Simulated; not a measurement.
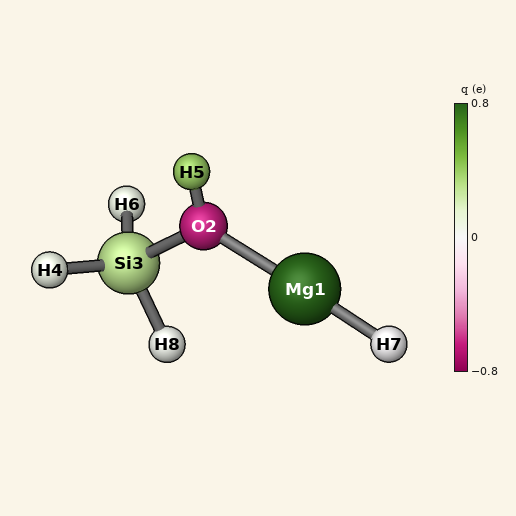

Atoms are coloured by their Mulliken charges. State: charge +1, singlet. Computed geometry: PBE0-D4/def2-TZVP optimisation. No frequency run is at hand to confirm it as a minimum. Level of theory: RKS PBE0-D4/def2-TZVP.

List the Mulliken charges.

| atom | value (e) |
| --- | --- |
| Mg1 | 0.78 |
| O2 | −0.63 |
| Si3 | 0.30 |
| H4 | 0.07 |
| H5 | 0.39 |
| H6 | 0.07 |
| H7 | −0.01 |
| H8 | 0.04 |

Mulliken values depend strongly on the basis set and can even reverse the polarity of a bond.

Cost: the PBE0-D4/def2-TZVP run behind this (8 atoms in its input) took 17 s on 2 threads of Arm Neoverse V2. The host was shared, and the program was a development build.
